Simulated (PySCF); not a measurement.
# Mo: atomic calculation

- system: Mo, configuration 1s2 2s2 2p6 3s2 3p6 3d10 4s2 4p6 4d4 5s1 5p1, multiplicity 7.
- method: unrestricted LDA, x2c-TZVPPall, spin-free X2C-1e, Gaussian nucleus (PySCF)

## Input file
```python
from pyscf import gto, scf, dft, mp, cc
import basis_set_exchange as bse
mol = gto.M(atom="Mo 0 0 0", charge=0, spin=6, symmetry="D2h",
            basis=gto.basis.parse(bse.get_basis("x2c-TZVPPall", elements=["Mo"], fmt="nwchem")),
            nucmod="G")
mf = dft.UKS(mol, xc="LDA,VWN").sfx2c1e()
mf.irrep_nelec = {'Ag': (8, 6), 'B1g': (2, 1), 'B2g': (2, 1), 'B3g': (2, 1), 'B1u': (4, 3), 'B2u': (3, 3), 'B3u': (3, 3)}
mf.kernel()
```

The script is an equivalent of what the driver set up; the driver started from orbitals of its own, so the log can be shorter than this script's would be, and it computed the properties (radii, ⟨L²⟩, response) afterwards. It held the occupations shell by shell, which the script's counts by irreducible representation don't always enforce.

Hardware: 1 CPU thread, shared host.

## Log (extracts)
```
damping factor = 0
level_shift factor = 0
DIIS = <class 'pyscf.scf.diis.CDIIS'>
diis_start_cycle = 1
diis_space = 10
diis_damp = 0
SCF conv_tol = 1e-09
SCF conv_tol_grad = None
number electrons alpha = 24  beta = 18
XC functionals = LDA,VWN
    P. A. M. Dirac.,  Math. Proc. Cambridge Philos. Soc. 26, 376 (1930)
    F. Bloch.,  Z. Phys. 57, 545 (1929)
    S. H. Vosko, L. Wilk, and M. Nusair.,  Can. J. Phys. 58, 1200 (1980)
cycle= 1 E= -4043.46028421544  delta_E= -0.0202  |g|= 0.0938  |ddm|= 0.428
cycle= 2 E= -4043.46063250146  delta_E= -0.000348  |g|= 0.0435  |ddm|= 0.0414
cycle= 3 E= -4043.46074849957  delta_E= -0.000116  |g|= 0.00851  |ddm|= 0.0223
cycle= 4 E= -4043.46076769482  delta_E= -1.92e-05  |g|= 0.00083  |ddm|= 0.0101
cycle= 5 E= -4043.46076801629  delta_E= -3.21e-07  |g|= 6.6e-05  |ddm|= 0.0017
cycle= 6 E= -4043.46076801857  delta_E= -2.28e-09  |g|= 2.06e-06  |ddm|= 0.000145
cycle= 7 E= -4043.46076801857  delta_E= -4.55e-13  |g|= 7.46e-07  |ddm|= 6.51e-06
converged SCF energy = -4043.46076801857  <S^2> = 12.000369  2S+1 = 7.0001055
```

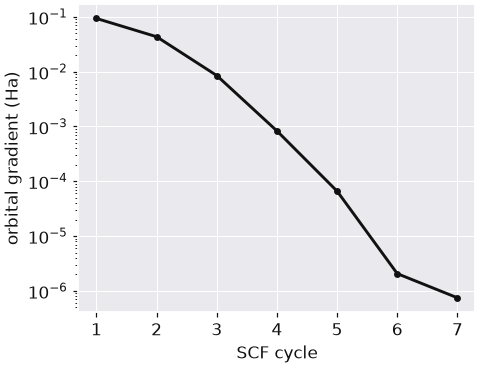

Figure 1. Convergence: orbital gradient against the SCF cycle. The residual falls at every step. It goes from 0.094 to 7.5×10⁻⁷ in 7 steps.

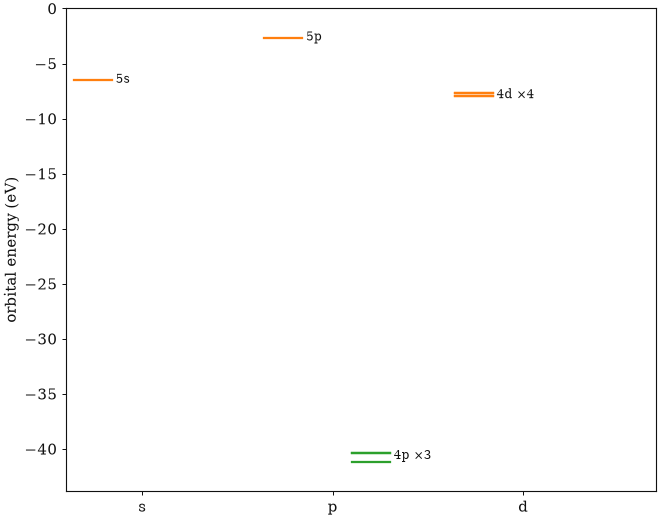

Figure 2. Orbital energies of the mean field, from the top down to −41.2 eV, by angular momentum, α spin at the left of each column and β at the right; ×n counts the orbitals under one label. Empty levels that the record names by l alone aren't drawn. The highest filled orbital is 5p α at −2.64 eV, the lowest empty one d α at −7.82 eV.

## Summary

| quantity | value |
| --- | --- |
| outcome | converged |
| total energy | −4043.4608 hartree |
| ⟨S²⟩ | 12.000 |
| ⟨L²⟩ | 8.00 |
| SCF iterations | 7 |
| CPU time | 0.7 s (integrals apart) |

## Notes

The driver held the occupations shell by shell, and empty d levels lie below the filled 5p. The script shown fixes the counts by irreducible representation only, so by itself it can fall to another configuration. This is not the ground configuration of the species. ⟨L²⟩ departs from that of the intended term, so the determinant mixes terms.
